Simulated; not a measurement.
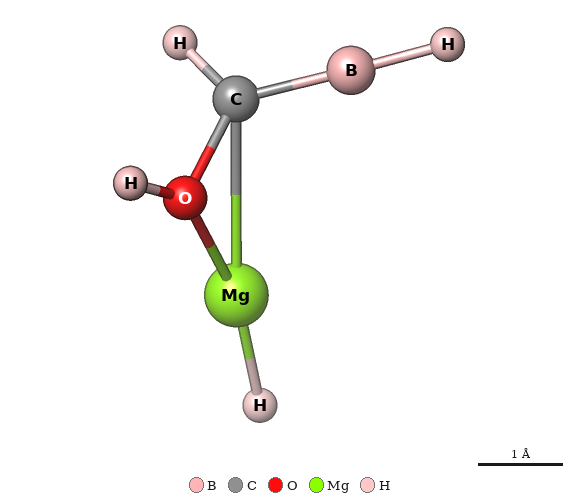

Distant atoms are faded towards the background colour. State: charge +1, singlet. The computed structure is the end point of a PBE-D4/def2-SVP optimisation. No frequency run is at hand to confirm it as a minimum. Masses are those of the most abundant isotopes; constants are for the rigid equilibrium geometry.

What kind of rotor is it, and what are its rotational constants in cm⁻¹?

An asymmetric top (C1): A = 0.399, B = 0.143, C = 0.115 cm⁻¹. Ray's parameter κ is −0.80, nearer the prolate limit.

The run behind this (8 atoms in its input) needed 8.5 s of wall time on 2 threads of Intel Xeon 6975P-C. The host was shared with other jobs. The program was a development build.
